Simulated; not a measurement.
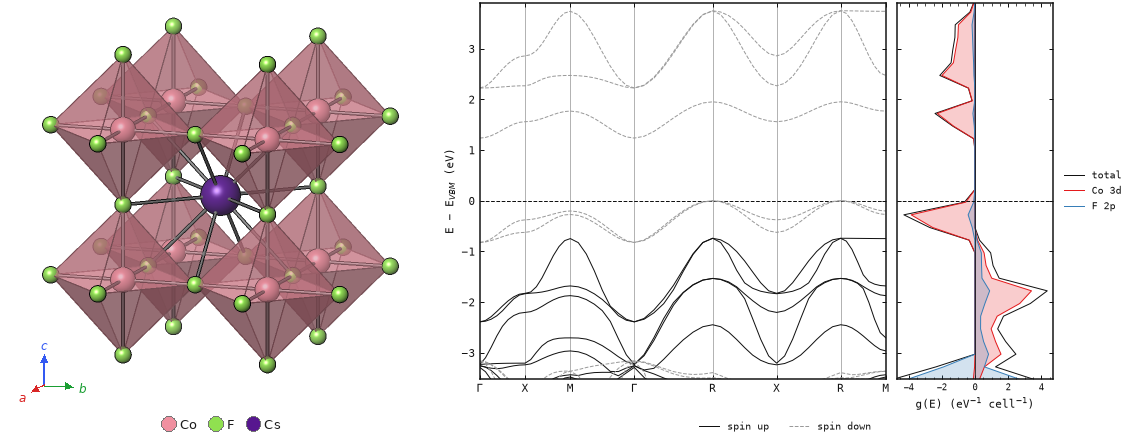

Band structure and density of states, beside the structure. Energies are counted from the top of the valence band. The path runs straight from each named point to the next. The partial curves are projected on Löwdin-orthogonalised atomic shells. Spin-down states are drawn negative.

The material is CsCoF3, space group Pm-3m, 5 atoms in the cell.

DFT with r2SCAN, PAW plane waves, spin-polarised, 6×6×6 k mesh.

Read off the fundamental gap and say whether it is direct.

Answer. The bands leave a gap. The gap along this path is 1.23 eV and indirect, from the valence-band top at R to the conduction-band bottom at Γ; the smallest direct gap is 1.94 eV, at X. The top filled level has spin down and the bottom empty one spin down.

What is the character of the states on either side of the gap?

Answer. By projected weight, the top eV of the valence band is Co 3d almost alone; the bottom eV of the conduction band is Co 3d almost alone. Both edges come from the same d shell, so this is a d–d gap.

Gaps of Fe, Co and Ni magnets come out somewhat low on these PAW datasets. The run kept no symmetry, so the electronic state (orbital or magnetic order) can be less symmetric than the lattice. The structure was built from a prototype or by substitution, so it need not be a known phase.

The run behind this (5 atoms in its input) took 3.5 min on one thread (processor not recorded). The program was a development build.
